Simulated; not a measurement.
```sh
dft run in.yaml --threads 2 --pin off --events-out ev --progress --plain --max-ram 4352MiB
```

```yaml
crystal:
  periodic: [false, false, false]
  atoms:
    - {symbol: C, position_ang: [1.837394, 0.708457, -1.533920]}
    - {symbol: C, position_ang: [0.907743, 0.950597, -0.765062]}
    - {symbol: S, position_ang: [-0.903883, -1.136981, 1.280581]}
    - {symbol: C, position_ang: [-0.124940, 1.028577, 0.081167]}
    - {symbol: H, position_ang: [2.661954, 0.635567, -2.212080]}
    - {symbol: H, position_ang: [-0.426757, 2.043181, 0.362357]}
    - {symbol: H, position_ang: [-2.094594, -0.644064, 0.897443]}
    - {symbol: H, position_ang: [-0.532985, -1.603534, 0.074538]}
    - {symbol: H, position_ang: [-1.446945, -2.349535, 1.655065]}
basis:
  gaussian: {orbitals: def2-TZVPP}
total_charge: 1
hamiltonian: {xc: r2scan, dispersion: d4}
```

Work out the structure from the coordinates.

The species is C₃H₅S⁺. Judged by distances it falls into 2 fragments: C3H2, H3S. The point group is C1. Coordination, clear cases only: 1 C linear; 1 S trigonal pyramidal; 1 C bent.

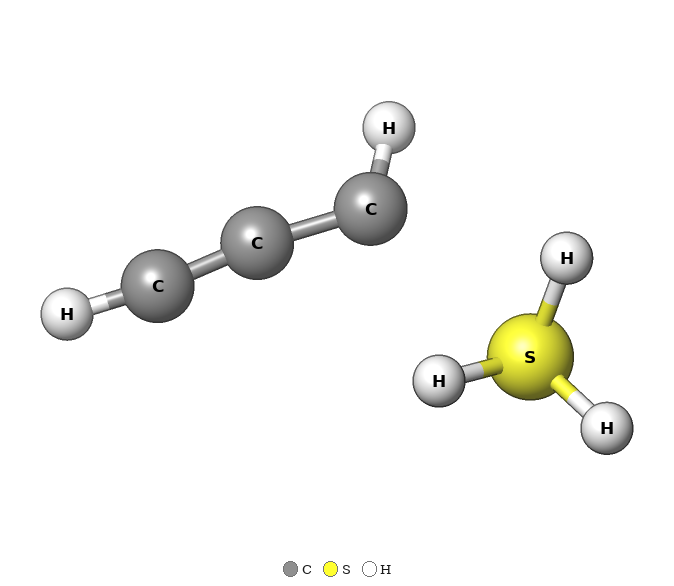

Time and hardware: the r2SCAN-D4/def2-TZVPP run behind this (9 atoms in its input) took 4.1 s of wall time on 2 threads of Arm Neoverse V2. The host was shared with other jobs. The program was a development build.
